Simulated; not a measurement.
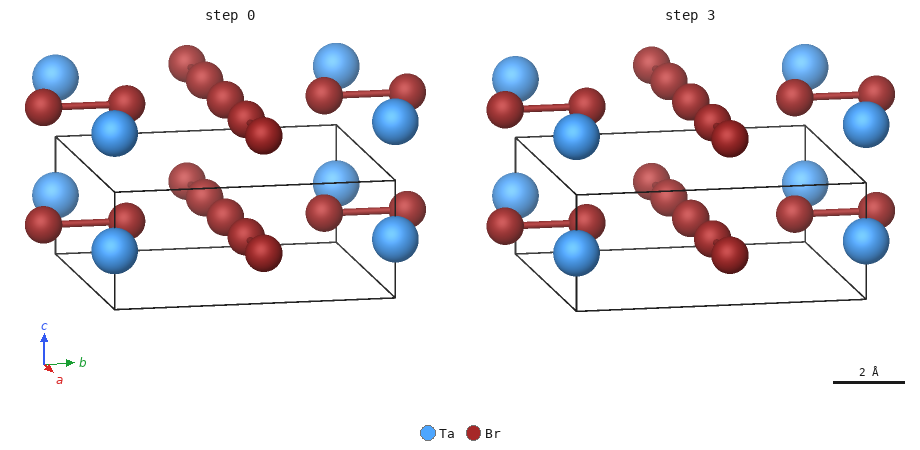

The structure of crystalline TaBr₅ (a generated structure, set up in P4/mmm) (coarse preliminary run) before (left) and after (right) a relaxation, at one scale.

Style: ball-and-stick. Shown: the cell of the calculation, repeated 1 × 1 × 2 with one cell outlined, slightly off an axis.

These are results of DFT PBE, scalar-relativistic, plane waves, PAW, not measurements. Set-up: plane-wave cutoff 420 eV; k-point mesh 2 × 2 × 6; occupations gaussian; smearing width 0.1 eV; collinear spin; cell and atoms relaxed; force threshold 0.04 eV/Å; at most 70 steps.

Question: Describe what moved and what it gained.

Answer: The largest moves relative to the cell, 0.058 Å, are those of Br atoms. Ta stays in place. The drawn cell changes as follows: a = b 8.145 → 8.402 Å (+3.2 %), c 3.401 → 3.372 Å (−0.8 %); the volume changes by +5.5 %. Among the contacts that change: Br–Br 2.409 → 2.369 Å, Ta–Ta 3.401 → 3.372 Å. The space group stays P4/mmm (No. 123). The energy falls by 19.0 meV per atom in 2 accepted moves (3 points after the start). Largest force component: 0.62 eV/Å at the start, 0.016 eV/Å at the end. Pressure: 0.65 GPa at the start and 0.03 GPa at the end. The SCF was repeated once at an unchanged geometry on a basis and grid sized afresh for the cell, which shifted the energy by 0.2 meV per atom at most.

Limits of the set-up: the k-point mesh is coarse for a cell with partly filled bands; layers or molecules are held without a dispersion correction, so their spacing is unreliable.

Cost: the PBE cell relaxation behind this (6 atoms in its input) took 32 s of wall time on one thread of Intel Xeon Gold 6455B (Sapphire Rapids), with a peak memory of 0.58 GiB. Command: `dft run input.yaml --threads 1 --pin off --max-ram 2560MiB --backend cpu --events-out ev --progress --plain --runs-dir out`. The host was shared with other jobs. The program was a development build.
